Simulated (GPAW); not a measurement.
**Screening of a field by 1T-BiSI monolayer**

How does 1T-BiSI monolayer screen a perpendicular field?

Calculated with GPAW 26.7.0; GPAW, PAW setups; layer in a repeated cell with vacuum, relaxation of atoms and in-plane cell, in the first sound run; inputs show where later runs differ.

### Step 1. The structure

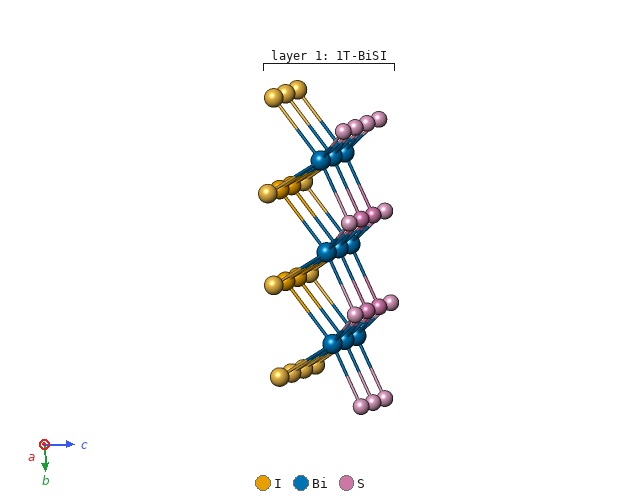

The cell as given, from the side, with the c axis across the page (iodine orange, bismuth blue, sulfur pink). 2×2×1 cells are drawn. Some periodic images of atoms are drawn too.

The cell holds 3 atoms: 1 I, 1 Bi and 1 S. Cell: a = 4.237 Å, b = 4.237 Å, c = 18.971 Å, α = 90.0°, β = 90.0°, γ = 120.0°. Vacuum lies along c.

### Step 2. Relaxing the atoms

Forces are removed first; all later runs use this geometry.

File run.py:

```python
import json
import numpy as np
from ase import Atoms
from ase.filters import FrechetCellFilter
from ase.optimize import BFGS
from gpaw import GPAW, PW

slab = Atoms(
    ['I', 'Bi', 'S'],
    positions=[
        [2.11850, 1.22312, 8.00000],
        [0.00000, 0.00000, 9.84917],
        [-0.00000, 2.44623, 10.97129]],
    cell=[[4.237, 0.0, 0.0], [-2.1185, 3.66935, 0.0], [0.0, 0.0, 18.9713]],
    pbc=[True, True, True])

slab.calc = GPAW(mode=PW(600), xc='PBE', kpts={'size': (9, 9, 1), 'gamma': True},
                 occupations={'name': 'fermi-dirac', 'width': 0.05}, nbands='160%',
                 convergence={'density': 1e-05}, maxiter=200,
                 symmetry={'tolerance': 1e-3}, txt='slab.txt')
result = {}
# The in-plane cell is free; stress needs a cell that repeats along all three vectors
path = []
opt = BFGS(FrechetCellFilter(slab, mask=[1, 1, 0, 0, 0, 1]), maxstep=0.2)
opt.attach(lambda: path.append((slab.get_potential_energy(), slab.positions.tolist(), slab.get_forces().tolist())))
result['relaxed'] = bool(opt.run(fmax=0.02, steps=45))
result['path'] = path
result['cell'] = slab.cell.tolist()
print('in-plane lattice', slab.cell.cellpar().round(4)[[0, 1, 5]])
energy = slab.get_potential_energy()
fermi = slab.calc.get_fermi_level()
v = slab.calc.get_electrostatic_potential().mean((0, 1)) - fermi
n = slab.calc.get_pseudo_density().mean((0, 1))
L = slab.cell[2, 2]
z = np.arange(len(v)) * L / len(v)
low, high = slab.positions[:, 2].min(), slab.positions[:, 2].max()
below, above = np.interp([low - 5.8, high + 5.8], z, v)
slopes = [np.interp(x, z, np.gradient(v, z)) for x in (low - 5.8, high + 5.8)]
eps = np.array([[slab.calc.get_eigenvalues(k, s) for k in range(len(slab.calc.get_ibz_k_points()))]
                for s in range(slab.calc.get_number_of_spins())]) - fermi
top, bottom = eps[eps < 0].max(), eps[eps > 0].min()
dipole = slab.get_dipole_moment()[2]
print(f'energy {energy:.4f} eV, Fermi level {fermi:.4f} eV, dipole {dipole:.5f} e A')
print(f'potential 5.8 A off the faces, from the Fermi level: lower {below:.4f} eV, upper {above:.4f} eV')
print(f'slope of the potential there: lower {slopes[0]:.5f}, upper {slopes[1]:.5f} eV/A')
print(f'nearest levels on the mesh: {top:.4f} and {bottom:.4f} eV')
print('magnetic moment', round(slab.get_magnetic_moment(), 3))
result.update(energy=energy, fermi=fermi, dipole=dipole, below=below, above=above, slopes=slopes, edges=[top, bottom],
              z=z.tolist(), v=v.tolist(), n=n.tolist(), positions=slab.positions.tolist(),
              forces=slab.get_forces(apply_constraint=False).tolist(), moments=slab.get_magnetic_moments().tolist())
json.dump(result, open('result.json', 'w'))
```

On the command line:

```bash
OMP_NUM_THREADS=1 OPENBLAS_NUM_THREADS=1 python run.py
```

Output:

```text
Step          Energy          fmax
BFGS:    0      -11.115330        1.727501
BFGS:    1      -11.201296        1.435599
BFGS:    2      -11.387136        0.412128
BFGS:    3      -11.398742        0.292267
BFGS:    4      -11.407092        0.366594
BFGS:    5      -11.422577        0.424295
BFGS:    6      -11.444206        0.389851
BFGS:    7      -11.461951        0.232538
BFGS:    8      -11.470083        0.077694
BFGS:    9      -11.470973        0.004377
in-plane lattice [  4.1894   4.1894 120.    ]
energy -11.4710 eV, Fermi level -1.9178 eV, dipole -0.04856 e A
potential 5.8 A off the faces, from the Fermi level: lower 5.2415 eV, upper 5.3591 eV
slope of the potential there: lower -0.03055, upper -0.03052 eV/A
nearest levels on the mesh: -1.0332 and 0.9009 eV
magnetic moment 0.0
```

It took 5.3 min on 1 thread of Intel Xeon Platinum 8488C (Sapphire Rapids), shared host; peak memory 0.42 GiB.

This step gave:

```
dipole along the normal                    : -0.04856 e·Å
levels nearest the Fermi level on the mesh : -1.033, 0.9009 eV from the Fermi level
```

The electrostatic potential energy of an electron (without an applied field's), less the Fermi level, planar mean by z:

```csv
z (Å),"electrostatic potential energy of an electron (without an applied field's), less the Fermi level, planar mean (eV)"
0,5.30
2,5.24
4,5.18
6,4.80
8,-10.1
10,-14.3
12,2.61
14,5.44
16,5.39
18,5.33
```

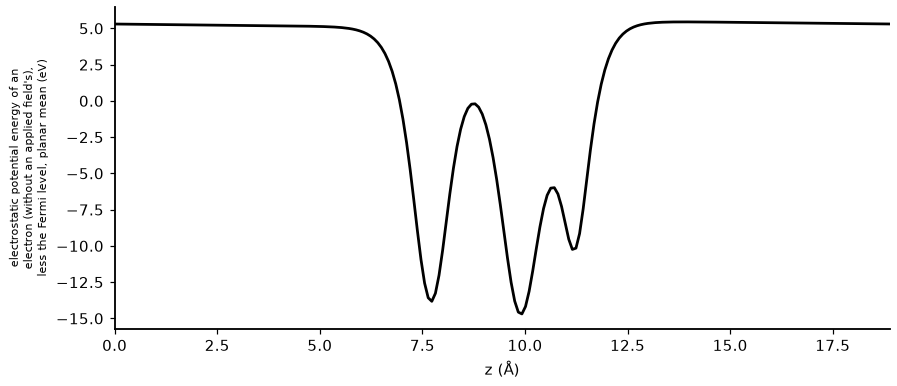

Electrostatic potential energy of an electron (without an applied field's), less the Fermi level, planar mean against z.

The pseudo valence density, planar mean oscillates, so the rows of the table below give means over windows of 1 Å about each position, cut where the curve ends. Its maxima inside the range that stand out by 2 % of the span (Å: e/Å³): 7.2: 0.254, 8.3: 0.273, 9.8: 0.963. Its minima: 7.7: 0.123, 8.8: 0.181.

Table of pseudo valence density, planar mean by z; means over each step:

```csv
z (Å),"pseudo valence density, planar mean (e/Å³)"
4,5.7e-5
5,0.00117
6,0.0225
7,0.179
8,0.207
9,0.248
10,0.719
11,0.315
12,0.140
13,0.0106
14,5.0e-4
15,2.5e-5
```

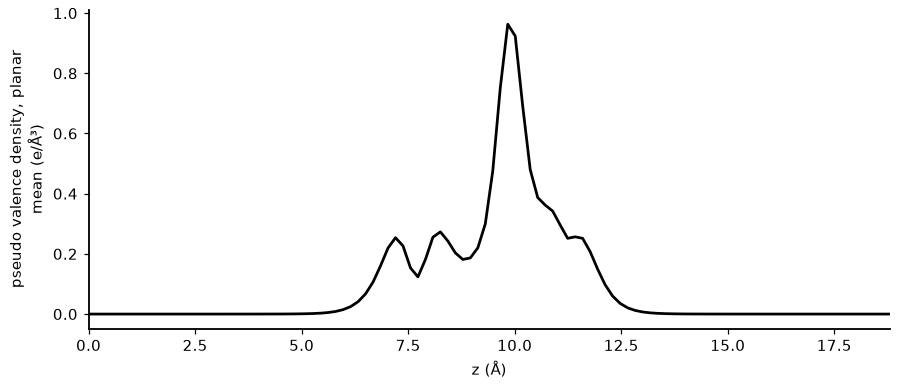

Pseudo valence density, planar mean against z.

The relaxation lowered the energy of the cell by 0.356 eV (energies extrapolated to zero smearing; the optimiser's log prints free energies). The largest force left on a free atom is 0.0044 eV/Å.

### Step 3. The slab's potential

The work function is the vacuum plateau of the electrostatic potential less the Fermi level; a dipole layer lets the two faces have plateaus of their own.

This step: GPAW, PAW setups; slab in vacuum (GPAW 26.7.0).

The cell differs from the one that the last finished run ended in (c 18.971 → 19.520 Å).

Edit run.py of step 2 so:

```diff
@@ -3,4 +3,2 @@
 from ase import Atoms
-from ase.filters import FrechetCellFilter
-from ase.optimize import BFGS
 from gpaw import GPAW, PW
@@ -10,21 +8,14 @@
     positions=[
-        [2.11850, 1.22312, 8.00000],
-        [0.00000, 0.00000, 9.84917],
-        [-0.00000, 2.44623, 10.97129]],
-    cell=[[4.237, 0.0, 0.0], [-2.1185, 3.66935, 0.0], [0.0, 0.0, 18.9713]],
-    pbc=[True, True, True])
+        [2.09468, 1.20936, 8.00000],
+        [-0.00000, -0.00000, 10.18494],
+        [-0.00000, 2.41872, 11.52005]],
+    cell=[[4.18935, -0.0, 0.0], [-2.09468, 3.62808, 0.0], [0.0, 0.0, 19.52]],
+    pbc=[True, True, False])
 
-slab.calc = GPAW(mode=PW(600), xc='PBE', kpts={'size': (9, 9, 1), 'gamma': True},
+slab.calc = GPAW(mode=PW(400), xc='PBE', kpts={'size': (9, 9, 1), 'gamma': True},
                  occupations={'name': 'fermi-dirac', 'width': 0.05}, nbands='160%',
                  convergence={'density': 1e-05}, maxiter=200,
+                 poissonsolver={'dipolelayer': 'xy'},
                  symmetry={'tolerance': 1e-3}, txt='slab.txt')
 result = {}
-# The in-plane cell is free; stress needs a cell that repeats along all three vectors
-path = []
-opt = BFGS(FrechetCellFilter(slab, mask=[1, 1, 0, 0, 0, 1]), maxstep=0.2)
-opt.attach(lambda: path.append((slab.get_potential_energy(), slab.positions.tolist(), slab.get_forces().tolist())))
-result['relaxed'] = bool(opt.run(fmax=0.02, steps=45))
-result['path'] = path
-result['cell'] = slab.cell.tolist()
-print('in-plane lattice', slab.cell.cellpar().round(4)[[0, 1, 5]])
 energy = slab.get_potential_energy()
```

Output:

```text
energy -11.4155 eV, Fermi level -2.0277 eV, dipole -0.03471 e A
potential 5.8 A off the faces, from the Fermi level: lower 5.1095 eV, upper 5.5238 eV
slope of the potential there: lower 0.00007, upper 0.00014 eV/A
nearest levels on the mesh: -1.0200 and 0.9131 eV
magnetic moment 0.0
```

The job ended after 17 s (1 thread; peak memory 0.22 GiB).

Numbers from this step:

```
dipole along the normal                    : -0.03471 e·Å
levels nearest the Fermi level on the mesh : -1.020, 0.9131 eV from the Fermi level
upper work function                        : 5.524 eV
lower work function                        : 5.109 eV
upper ionisation energy                    : 6.544 eV
```

Table of electrostatic potential energy of an electron (without an applied field's), less the Fermi level, planar mean by z:

```csv
z (Å),"electrostatic potential energy of an electron (without an applied field's), less the Fermi level, planar mean (eV)"
0,5.32
1,5.11
2,5.11
3,5.11
4,5.11
5,5.10
6,4.98
7,2.50
8,-13.7
9,-0.245
10,-13.1
11,-6.00
12,-1.15
13,5.19
14,5.51
15,5.52
16,5.52
17,5.52
18,5.52
19,5.52
```

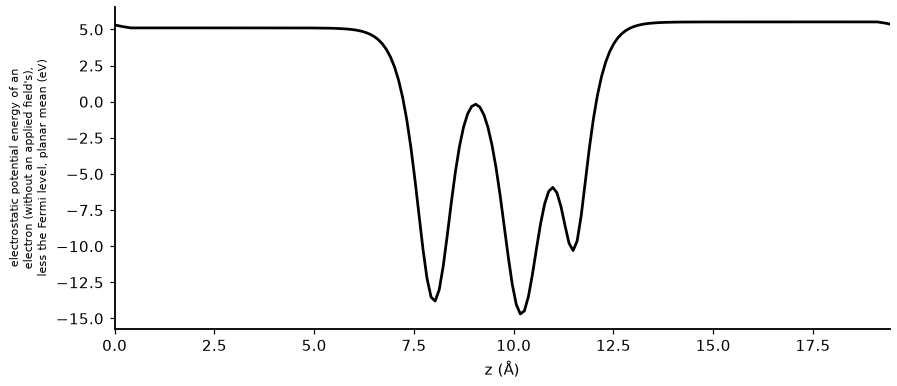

Electrostatic potential energy of an electron (without an applied field's), less the Fermi level, planar mean against z.

The pseudo valence density, planar mean oscillates, so the rows of the table below give means over windows of 1 Å about each position, cut where the curve ends. Its maxima inside the range that stand out by 2 % of the span (Å: e/Å³): 7.5: 0.254, 8.5: 0.274, 10.2: 0.978. Its minima: 7.9: 0.129, 9.2: 0.180.

Pseudo valence density, planar mean against z; means over each step:

```csv
z (Å),"pseudo valence density, planar mean (e/Å³)"
4,2.4e-5
5,4.8e-4
6,0.00964
7,0.128
8,0.197
9,0.218
10,0.665
11,0.396
12,0.199
13,0.0266
14,0.00125
15,6.0e-5
```

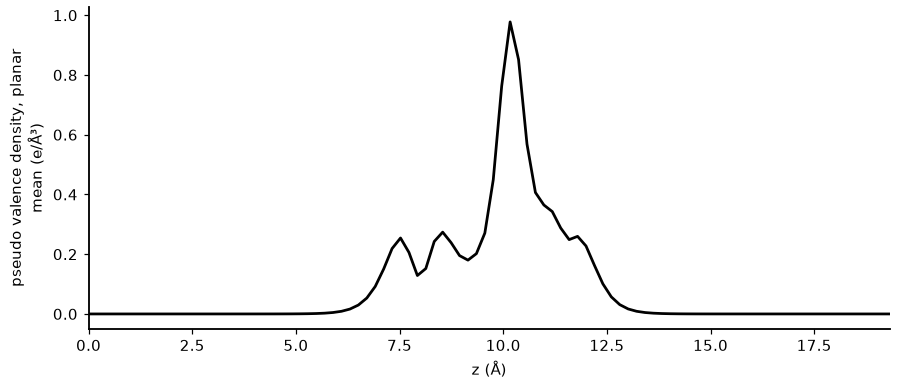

Pseudo valence density, planar mean, plotted against z.

The layer is gapped, so the Fermi level lies somewhere inside the gap, set by smearing and numerics, and these work functions are no property of the material; the band edges below the vacuum level are. The potential is flat to 1.4e-4 eV/Å where it is read, so the vacuum is wide enough.

### Step 4. Field on

A uniform field along the normal polarises the slab; the atoms stay fixed, so this is the electronic response alone.

Edit run.py of step 3 so:

```diff
@@ -4,2 +4,3 @@
 from gpaw import GPAW, PW
+from gpaw.external import ConstantElectricField
 
@@ -18,2 +19,3 @@
                  poissonsolver={'dipolelayer': 'xy'},
+                 external=ConstantElectricField(-0.2, [0, 0, 1]),
                  symmetry={'tolerance': 1e-3}, txt='slab.txt')
```

Output:

```text
energy -11.4316 eV, Fermi level -2.0169 eV, dipole -0.12640 e A
potential 5.8 A off the faces, from the Fermi level: lower 4.5470 eV, upper 6.0517 eV
slope of the potential there: lower 0.00033, upper 0.00040 eV/A
nearest levels on the mesh: -1.0284 and 0.9228 eV
magnetic moment 0.0
```

It took 44 s on 1 thread; peak memory 0.34 GiB.

This step gave:

```
dipole along the normal                                         : -0.1264 e·Å
levels nearest the Fermi level on the mesh                      : -1.028, 0.9228 eV from the Fermi level
potential below the slab, the applied field's own ramp left out : 4.547 eV from the Fermi level
potential above the slab, the applied field's own ramp left out : 6.052 eV from the Fermi level
```

The electrostatic potential energy of an electron (without an applied field's), less the Fermi level, planar mean by z:

```csv
z (Å),"electrostatic potential energy of an electron (without an applied field's), less the Fermi level, planar mean (eV)"
0,5.30
2,4.55
4,4.55
6,4.43
8,-14.0
10,-13.1
12,-0.732
14,6.03
16,6.05
18,6.05
```

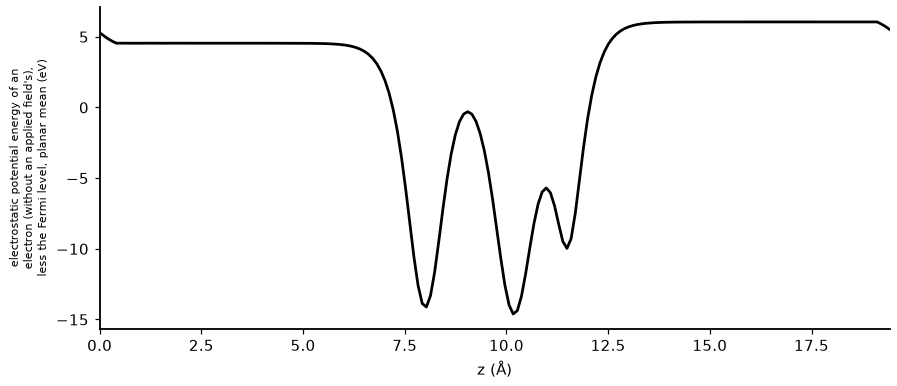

Electrostatic potential energy of an electron (without an applied field's), less the Fermi level, planar mean against z.

Force by atom:

```csv
atom,x (eV/Å),y (eV/Å),z (eV/Å),size
I1,0.0000,0.0000,0.0344,0.0344
Bi2,0.0000,0.0000,-0.0571,0.0571
S3,0.0000,0.0000,0.0222,0.0222
```

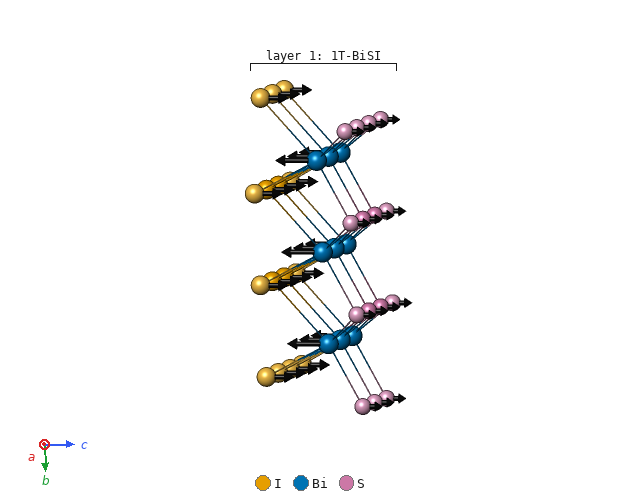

Force as arrows, the longest 0.0571 eV/Å. 2×2×1 cells are drawn. Some periodic images of atoms are drawn too.

The dipole is now -0.126 e Å, against -0.035 in the run without a field.

### Step 5. Field on

Edit run.py of step 4 so:

```diff
@@ -19,3 +19,3 @@
                  poissonsolver={'dipolelayer': 'xy'},
-                 external=ConstantElectricField(-0.2, [0, 0, 1]),
+                 external=ConstantElectricField(-0.1, [0, 0, 1]),
                  symmetry={'tolerance': 1e-3}, txt='slab.txt')
```

Output:

```text
energy -11.4213 eV, Fermi level -2.0104 eV, dipole -0.08060 e A
potential 5.8 A off the faces, from the Fermi level: lower 4.8161 eV, upper 5.7756 eV
slope of the potential there: lower 0.00020, upper 0.00027 eV/A
nearest levels on the mesh: -1.0357 and 0.9065 eV
magnetic moment 0.0
```

The job ended after 44 s (1 thread; peak memory 0.34 GiB).

Numbers from this step:

* dipole along the normal: -0.08060 e·Å
* levels nearest the Fermi level on the mesh: -1.036, 0.9065 eV from the Fermi level
* potential below the slab, the applied field's own ramp left out: 4.816 eV from the Fermi level
* potential above the slab, the applied field's own ramp left out: 5.776 eV from the Fermi level

Electrostatic potential energy of an electron (without an applied field's), less the Fermi level, planar mean against z:

```csv
z (Å),"electrostatic potential energy of an electron (without an applied field's), less the Fermi level, planar mean (eV)"
0,5.30
1,4.82
2,4.82
3,4.82
4,4.82
5,4.81
6,4.69
7,2.24
8,-13.9
9,-0.325
10,-13.1
11,-5.89
12,-0.952
13,5.43
14,5.76
15,5.77
16,5.78
17,5.78
18,5.78
19,5.78
```

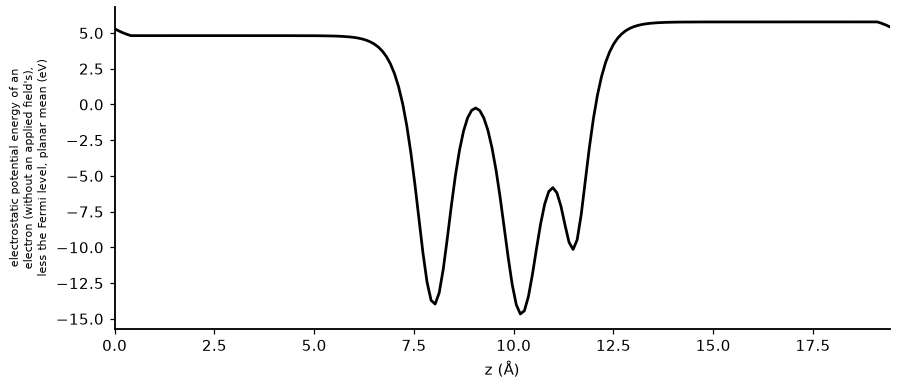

Electrostatic potential energy of an electron (without an applied field's), less the Fermi level, planar mean against z.

The dipole is now -0.0806 e Å, against -0.035 in the run without a field.

### Step 6. Field on

Edit run.py of step 5 so:

```diff
@@ -19,3 +19,3 @@
                  poissonsolver={'dipolelayer': 'xy'},
-                 external=ConstantElectricField(-0.1, [0, 0, 1]),
+                 external=ConstantElectricField(-0.05, [0, 0, 1]),
                  symmetry={'tolerance': 1e-3}, txt='slab.txt')
```

Output:

```text
energy -11.4178 eV, Fermi level -2.0307 eV, dipole -0.05770 e A
potential 5.8 A off the faces, from the Fermi level: lower 4.9745 eV, upper 5.6614 eV
slope of the potential there: lower 0.00013, upper 0.00020 eV/A
nearest levels on the mesh: -1.0161 and 0.9217 eV
magnetic moment 0.0
```

Wall time 43 s (1 thread); peak memory 0.34 GiB.

The electrostatic potential energy of an electron (without an applied field's), less the Fermi level, planar mean by z:

```csv
z (Å),"electrostatic potential energy of an electron (without an applied field's), less the Fermi level, planar mean (eV)"
0,5.32
1,4.97
2,4.97
3,4.97
4,4.97
5,4.97
6,4.85
7,2.38
8,-13.8
9,-0.273
10,-13.1
11,-5.93
12,-1.04
13,5.32
14,5.64
15,5.66
16,5.66
17,5.66
18,5.66
19,5.66
```

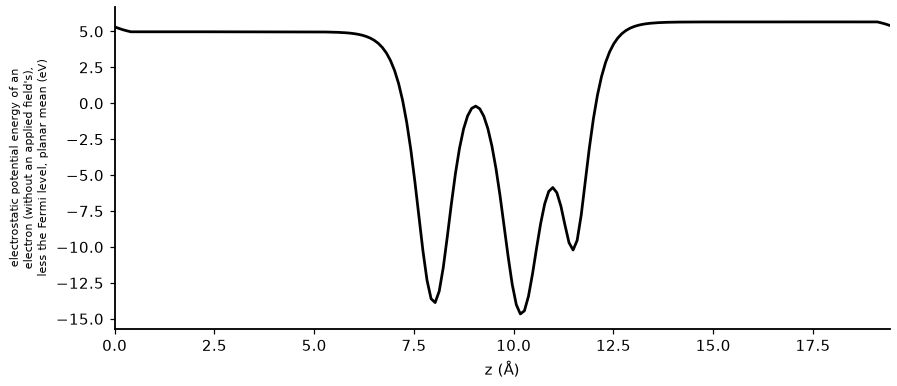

Electrostatic potential energy of an electron (without an applied field's), less the Fermi level, planar mean, plotted against z.

### Step 7. In a field

Edit run.py of step 6 so:

```diff
@@ -19,3 +19,3 @@
                  poissonsolver={'dipolelayer': 'xy'},
-                 external=ConstantElectricField(-0.05, [0, 0, 1]),
+                 external=ConstantElectricField(0.05, [0, 0, 1]),
                  symmetry={'tolerance': 1e-3}, txt='slab.txt')
```

Output:

```text
energy -11.4143 eV, Fermi level -2.0403 eV, dipole -0.01191 e A
potential 5.8 A off the faces, from the Fermi level: lower 5.2603 eV, upper 5.4020 eV
slope of the potential there: lower -0.00000, upper 0.00007 eV/A
nearest levels on the mesh: -1.0084 and 0.9200 eV
magnetic moment 0.0
```

Wall time 41 s (1 thread); peak memory 0.34 GiB.

Electrostatic potential energy of an electron (without an applied field's), less the Fermi level, planar mean against z:

```csv
z (Å),"electrostatic potential energy of an electron (without an applied field's), less the Fermi level, planar mean (eV)"
0,5.33
1,5.26
2,5.26
3,5.26
4,5.26
5,5.25
6,5.13
7,2.63
8,-13.6
9,-0.202
10,-13.1
11,-6.05
12,-1.24
13,5.07
14,5.39
15,5.40
16,5.40
17,5.40
18,5.40
19,5.40
```

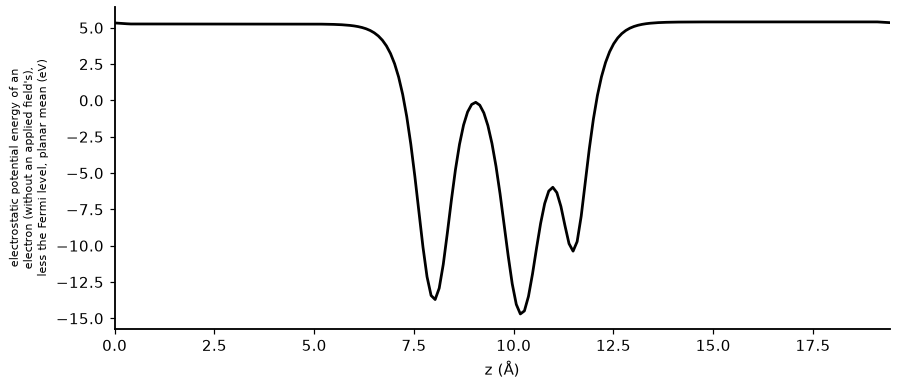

Electrostatic potential energy of an electron (without an applied field's), less the Fermi level, planar mean, plotted against z.

(Part 1 of 2 ends here.)

[Logs are printed without paths, hosts, clocks, repeated set-up lines and the standing remarks that a program may print on its own settings, such as how far it seeks lower states.]

[Hosts, paths, dates, database ids (printed as entryN), source tags and the programs' standing remarks are cut or masked in the printed files.]
